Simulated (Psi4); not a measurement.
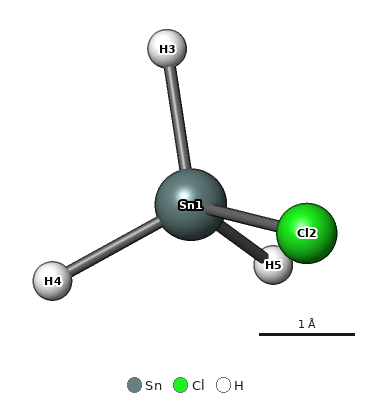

**Figure 1.** The structure as given in the input (ball-and-stick view, seen at a tilt; atoms are numbered from 1 in the order of the input). Sticks mark near contacts. Bond lengths as drawn: Cl–Sn 2.28 Å and H–Sn 1.67 Å.

**Single-point calculation, with input and output: SnH₃Cl**

System: SnH₃Cl.
Method: MP3/def2-SVP, RHF, core potentials def2 (Psi4 1.11).

The geometry comes from this level: GFN2-xTB.

Input (run.py)
```python
import psi4

psi4.set_memory('1600 MB')
psi4.set_num_threads(1)
psi4.core.set_output_file('output.dat', False)

m = psi4.geometry("""
Sn    -0.00001890     0.00164406    -0.26939936
Cl     0.02186413    -0.03643392     4.04027225
H      2.99833396     0.02069250    -1.27571631
H     -1.51748787     2.60871022    -1.22278508
H     -1.50269132    -2.59459397    -1.27237150
units au
symmetry c1
no_reorient
no_com
""")

psi4.set_options({
    'basis': 'def2-SVP',
    'scf_type': 'df',
    'num_frozen_docc': 9,
    'mp_type': 'df',
    'screening': 'schwarz',
})

energy_value, wavefunction = psi4.energy('mp3', molecule=m, return_wfn=True)
print('E =', round(energy_value, 9))
```

Machine: 1 thread of Intel Xeon @ 2.50GHz (Skylake/Cascade Lake), 128 GiB of memory available, shared host.

Launched with:
```bash
python run.py
```

The program's output
```
For method 'MP3', SCF Algorithm Type (re)set to DISK_DF.

   => Loading Basis Set <=

    Name: DEF2-SVP
    Role: ORBITAL
    Keyword: BASIS

    !!!  WARNING: ECP capability is in beta. Please check occupations closely.  !!!

         ---------------------------------------------------------
                                   SCF
                              RHF Reference
                        1 Threads,   1525 MiB Core
         ---------------------------------------------------------

  ==> Geometry <==

    Molecular point group: c1
    Full point group: C1

    Geometry (in Bohr), charge = 0, multiplicity = 1:

       Center              X                  Y                   Z               Mass
    ------------   -----------------  -----------------  -----------------  -----------------
         SN          -0.000018900000     0.001644060000    -0.269399360000   119.902201630000
         CL           0.021864130000    -0.036433920000     4.040272250000    34.968852682000
         H            2.998333960000     0.020692500000    -1.275716310000     1.007825032230
         H           -1.517487870000     2.608710220000    -1.222785080000     1.007825032230
         H           -1.502691320000    -2.594593970000    -1.272371500000     1.007825032230

  Running in c1 symmetry.

  Rotational constants: A =      2.20495  B =      0.10067  C =      0.10066 [cm^-1]
  Rotational constants: A =  66102.77928  B =   3017.90346  C =   3017.83619 [MHz]
  Nuclear repulsion =  116.592648898002636

  Charge       = 0
  Multiplicity = 1
  Electrons    = 42
  Nalpha       = 21
  Nbeta        = 21

  ==> Algorithm <==

  SCF Algorithm Type is DISK_DF.
  DIIS enabled.
  MOM disabled.
  Fractional occupation disabled.
  Guess Type is SAD.
  Energy threshold   = 1.00e-08
  Density threshold  = 1.00e-08
  Integral threshold = 1.00e-12

  ==> Primary Basis <==

  Basis Set: DEF2-SVP
    Blend: DEF2-SVP
    Number of shells: 27
    Number of basis functions: 59
    Number of Cartesian functions: 62
    Spherical Harmonics?: true
    Max angular momentum: 2

  Core potential: DEF2-SVP
    Number of shells: 4
    Number of ECP primitives: 18
    Number of ECP core electrons: 28
    Max angular momentum: 3

   => Loading Basis Set <=

    Name: (DEF2-SVP AUX)
    Role: JKFIT
    Keyword: DF_BASIS_SCF

  ==> Integral Setup <==

  ==> DiskDFJK: Density-Fitted J/K Matrices <==

    J tasked:                  Yes
    K tasked:                  Yes
    wK tasked:                  No
    Integrals threads:           1
    Memory [MiB]:             1144
    Algorithm:                Core
    Integral Cache:           SAVE
    Schwarz Cutoff:          1E-12
    Fitting Condition:       1E-10

   => Auxiliary Basis Set <=

  Basis Set: (DEF2-SVP AUX)
    Blend: DEF2-UNIVERSAL-JKFIT
    Number of shells: 102
    Number of basis functions: 400
    Number of Cartesian functions: 524
    Spherical Harmonics?: true
    Max angular momentum: 5

  Minimum eigenvalue in the overlap matrix is 1.9502958382E-02.
  Reciprocal condition number of the overlap matrix is 4.9653587089E-03.
    Using symmetric orthogonalization.

  ==> Pre-Iterations <==

  SCF Guess: Superposition of Atomic Densities via on-the-fly atomic UHF (no occupation information).

   -------------------------
    Irrep   Nso     Nmo
   -------------------------
     A         59      59
   -------------------------
    Total      59      59
   -------------------------

  ==> Iterations <==

                           Total Energy        Delta E     RMS |[F,P]|

   @DF-RHF iter SAD:  -672.66574628470460   -6.72666e+02   0.00000e+00
   @DF-RHF iter   1:  -674.44696657293480   -1.78122e+00   3.11973e-03 DIIS/ADIIS
   @DF-RHF iter   2:  -674.46157094144689   -1.46044e-02   9.15677e-04 DIIS/ADIIS
   @DF-RHF iter   3:  -674.46287377163992   -1.30283e-03   1.29713e-04 DIIS/ADIIS
   @DF-RHF iter   4:  -674.46293195398539   -5.81823e-05   4.12468e-05 DIIS
   @DF-RHF iter   5:  -674.46293889342223   -6.93944e-06   1.07856e-05 DIIS
   @DF-RHF iter   6:  -674.46293955893600   -6.65514e-07   2.96197e-06 DIIS
   @DF-RHF iter   7:  -674.46293961394781   -5.50118e-08   3.79249e-07 DIIS
   @DF-RHF iter   8:  -674.46293961464335   -6.95536e-10   7.57605e-08 DIIS
   @DF-RHF iter   9:  -674.46293961466711   -2.37605e-11   1.30329e-08 DIIS
   @DF-RHF iter  10:  -674.46293961466836   -1.25056e-12   3.52482e-09 DIIS
  Energy and wave function converged.

  ==> Post-Iterations <==

    Orbital Energies [Eh]
    ---------------------

    Doubly Occupied:

       1A   -104.771060     2A    -10.534680     3A     -8.009287
       4A     -8.006599     5A     -8.006599     6A     -5.894716
       7A     -4.087028     8A     -4.082564     9A     -4.082563
      10A     -1.360392    11A     -1.353553    12A     -1.353548
      13A     -1.346114    14A     -1.346107    15A     -1.061459
      16A     -0.689782    17A     -0.492666    18A     -0.492557
      19A     -0.487579    20A     -0.432781    21A     -0.432680

    Virtual:

      22A      0.096231    23A      0.152370    24A      0.152634
      25A      0.168462    26A      0.276467    27A      0.332236
      28A      0.332282    29A      0.363421    30A      0.465040
      31A      0.465103    32A      0.574817    33A      0.574830
      34A      0.623019    35A      0.772175    36A      0.894782
      37A      0.964364    38A      0.964458    39A      1.066765
      40A      1.066887    41A      1.096944    42A      1.097124
      43A      1.161469    44A      1.225761    45A      1.225778
      46A      1.543525    47A      1.604578    48A      1.734222
      49A      1.734660    50A      1.814813    51A      1.922184
      52A      1.922317    53A      2.045915    54A      2.191156
      55A      2.191265    56A     15.350326    57A     15.350644
      58A     15.591108    59A     52.330810

    Final Occupation by Irrep:
              A
    DOCC [    21 ]
    NA   [    21 ]
    NB   [    21 ]

  @DF-RHF Final Energy:  -674.46293961466836

   => Energetics <=

    Nuclear Repulsion Energy =            116.5926488980026363
    One-Electron Energy =               -1245.4625459456913177
    Two-Electron Energy =                 454.4069574330203523
    Total Energy =                       -674.4629396146683575

Computation Completed

Properties will be evaluated at   0.000000,   0.000000,   0.000000 [a0]

Properties computed using the SCF density matrix

 Multipole Moments:

 ------------------------------------------------------------------------------------
     Multipole            Electronic (a.u.)      Nuclear  (a.u.)        Total (a.u.)
 ------------------------------------------------------------------------------------

 L = 1.  Multiply by 2.5417464519 to convert [e a0] to [Debye]
 Dipole X            :         -0.3519226            0.3494292           -0.0024935
 Dipole Y            :          0.5551566           -0.5483986            0.0067581
 Dipole Z            :        -59.8824275           58.9869694           -0.8954580
 Magnitude           :                                                    0.8954870

 ------------------------------------------------------------------------------------

	total time  =          2 seconds =       0.03 minutes
  Constructing Basis Sets for DFOCC...

   => Loading Basis Set <=

    Name: (DEF2-SVP AUX)
    Role: JKFIT
    Keyword: DF_BASIS_SCF

   => Loading Basis Set <=

    Name: (DEF2-SVP AUX)
    Role: RIFIT
    Keyword: DF_BASIS_CC

  Module DFOCC Options:
  ----------------------------------------------------------------------------
  ACTIVE                        => (empty)
  BASIS_RELATIVISTIC            => (empty)
  BENCH                         => (empty)
  CC_DIIS_MAX_VECS              => (empty)
  CC_DIIS_MIN_VECS              => (empty)
  CC_LAMBDA                     => (empty)
  CC_MAXITER                    => (empty)
  CC_TYPE                       => (empty)
  CHOLESKY                      => FALSE           !
  CHOLESKY_TOLERANCE            => (empty)
  CI_TYPE                       => (empty)
  COMPUT_S2                     => (empty)
  CUBEPROP_BASIS_FUNCTIONS      => (empty)
  CUBEPROP_FILEPATH             => (empty)
  CUBEPROP_ISOCONTOUR_THRESHOLD => (empty)
  CUBEPROP_ORBITALS             => (empty)
  CUBEPROP_TASKS                => (empty)
  CUBIC_BASIS_TOLERANCE         => (empty)
  CUBIC_BLOCK_MAX_POINTS        => (empty)
  CUBIC_GRID_OVERAGE            => (empty)
  CUBIC_GRID_SPACING            => (empty)
  CUTOFF                        => (empty)
  DDX                           => (empty)
  DEBUG                         => (empty)
  DERTYPE                       => (empty)
  DF_BASIS_CC                   => (empty)
  DIE_IF_NOT_CONVERGED          => (empty)
  DKH_ORDER                     => (empty)
  DOCC                          => (empty)
  DO_DIIS                       => (empty)
  DO_LEVEL_SHIFT                => (empty)
  DO_SCS                        => FALSE           !
  DO_SOS                        => FALSE           !
  E3_SCALE                      => (empty)
  EKT_IP                        => (empty)
  EXTERNAL_POTENTIAL_SYMMETRY   => (empty)
  E_CONVERGENCE                 => 1e-06           !
  FREEZE_CORE                   => (empty)
  FREEZE_CORE_POLICY            => (empty)
  FROZEN_DOCC                   => (empty)
  FROZEN_UOCC                   => (empty)
  HESS_TYPE                     => (empty)
  INTEGRAL_CUTOFF               => (empty)
  INTEGRAL_PACKAGE              => (empty)
  LEVEL_SHIFT                   => (empty)
  LINEQ_SOLVER                  => (empty)
  LITERAL_CFOUR                 => (empty)
  LS_THC_BASIS_TOLERANCE        => (empty)
  LS_THC_DF                     => (empty)
  LS_THC_PRUNING_SCHEME         => (empty)
  LS_THC_RADIAL_POINTS          => (empty)
  LS_THC_SPHERICAL_POINTS       => (empty)
  LS_THC_S_EPSILON              => (empty)
  LS_THC_WEIGHTS_TOLERANCE      => (empty)
  MAT_NUM_COLUMN_PRINT          => (empty)
  MAX_MOGRAD_CONVERGENCE        => (empty)
  MAX_RADIAL_MOMENT             => (empty)
  MBIS_D_CONVERGENCE            => (empty)
  MBIS_MAXITER                  => (empty)
  MBIS_PRUNING_SCHEME           => (empty)
  MBIS_RADIAL_POINTS            => (empty)
  MBIS_SPHERICAL_POINTS         => (empty)
  MOLDEN_WITH_VIRTUAL           => (empty)
  MOLDEN_WRITE                  => (empty)
  MO_DIIS_NUM_VECS              => (empty)
  MO_MAXITER                    => (empty)
  MO_STEP_MAX                   => (empty)
  MP2_AMP_TYPE                  => (empty)
  MP2_OS_SCALE                  => (empty)
  MP2_SOS_SCALE                 => (empty)
  MP2_SOS_SCALE2                => (empty)
  MP2_SS_SCALE                  => (empty)
  MP2_TYPE                      => (empty)
  MP_TYPE                       => DF              !
  NAT_ORBS                      => FALSE           !
  NUM_FROZEN_DOCC               => 9               !
  NUM_FROZEN_UOCC               => (empty)
  NUM_GPUS                      => (empty)
  OCC_ORBS_PRINT                => (empty)
  OEPROP                        => (empty)
  OO_SCALE                      => (empty)
  OPT_METHOD                    => (empty)
  ORBITAL_OPTIMIZER_PACKAGE     => (empty)
  ORB_OPT                       => FALSE           !
  ORB_RESP_SOLVER               => (empty)
  ORTH_TYPE                     => (empty)
  PARENT_SYMMETRY               => (empty)
  PCG_BETA_TYPE                 => (empty)
  PCG_CONVERGENCE               => (empty)
  PCG_MAXITER                   => (empty)
  PCM                           => (empty)
  PE                            => (empty)
  PPL_TYPE                      => (empty)
  PRINT                         => (empty)
  PRINT_NOONS                   => (empty)
  PROPERTIES                    => (empty)
  PROPERTIES_ORIGIN             => (empty)
  PUREAM                        => (empty)
  QCHF                          => (empty)
  QC_MODULE                     => (empty)
  RAS1                          => (empty)
  RAS2                          => (empty)
  RAS3                          => (empty)
  RAS4                          => (empty)
  READ_SCF_3INDEX               => (empty)
  REGULARIZATION                => (empty)
  REG_PARAM                     => (empty)
  RELATIVISTIC                  => (empty)
  REMP_A                        => (empty)
  RESTRICTED_DOCC               => (empty)
  RESTRICTED_UOCC               => (empty)
  RMS_MOGRAD_CONVERGENCE        => (empty)
  R_CONVERGENCE                 => (empty)
  SCF_TYPE                      => DISK_DF         !
  SCREENING                     => SCHWARZ         !
  SCS_TYPE                      => (empty)
  SOCC                          => (empty)
  SOS_TYPE                      => (empty)
  TRIPLES_IABC_TYPE             => (empty)
  WFN                           => (empty)
  WFN_TYPE                      => DF-OMP3         !
  WRITER_FILE_LABEL             => (empty)
  ZORA_BASIS_TOLERANCE          => (empty)
  ZORA_NR_DEBUG                 => (empty)
  ZORA_PRUNING_SCHEME           => (empty)
  ZORA_RADIAL_POINTS            => (empty)
  ZORA_SPHERICAL_POINTS         => (empty)

	For this residual convergence, default PCG convergence is:     1.00e-07
	For this energy convergence, default residual convergence is:     3.16e-07

 ==============================================================================
 ==============================================================================
 ==============================================================================

                     DF-MP3

 ==============================================================================
 ==============================================================================
 ==============================================================================

	MO spaces...

	 FC   OCC   VIR   FV
	----------------------
	  9   12    38    0

	Number of basis functions in the DF-CC basis: 218

	Total memory requirement for DF+CC int:      9.75 MB

	Computing DF-MP2 energy ...
	=======================================================================
	Nuclear Repulsion Energy (a.u.)    :   116.59264889800264
	DF-HF Energy (a.u.)                :  -674.46293961466836
	REF Energy (a.u.)                  :  -674.46293961466836
	DF-MP2 Correlation Energy (a.u.)   :    -0.25081306402092
	DF-MP2 Total Energy (a.u.)         :  -674.71375267868927
	=======================================================================

	=======================================================================
	================ MP3 FINAL RESULTS ====================================
	=======================================================================
	Nuclear Repulsion Energy (a.u.)    :   116.59264889800264
	SCF Energy (a.u.)                  :  -674.46293961466836
	REF Energy (a.u.)                  :  -674.46293961466836
	3rd Order Energy (a.u.)            :    -0.02853032158532
	DF-MP2.5 Correlation Energy (a.u.) :    -0.26507822481358
	DF-MP2.5 Total Energy (a.u.)       :  -674.72801783948194
	DF-MP3 Correlation Energy (a.u.)   :    -0.27934338560624
	DF-MP3 Total Energy (a.u.)         :  -674.74228300027460
	=======================================================================

	total time  =          0 seconds =       0.00 minutes
```

Standard output
```
E = -674.742283
```

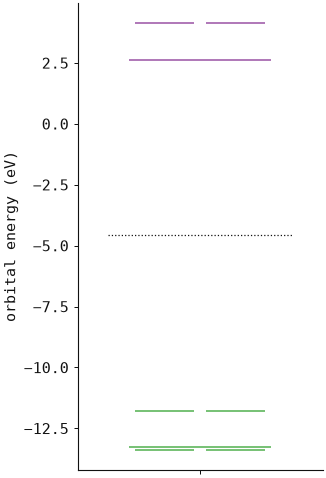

**Figure 2.** Orbital energies near the frontier (SCF reference); the dotted line parts filled from empty levels, and levels within 0.02 eV of each other stand side by side. Highest filled −11.77 eV, lowest empty 2.62 eV, 14.39 eV apart.

Results in brief

```tsv
quantity	value
outcome	converged
total energy	−674.742283 hartree
SCF energy	−674.462940 hartree
MP2 energy	−674.713753 hartree
correlation energy	−0.279343 hartree
basis functions	59
HOMO of the SCF reference	−11.77 eV
LUMO of the SCF reference	2.62 eV
wall time	4.8 s
peak memory	0.21 GiB
```

Remarks

Settings chosen away from the usual ones: screening set to schwarz.
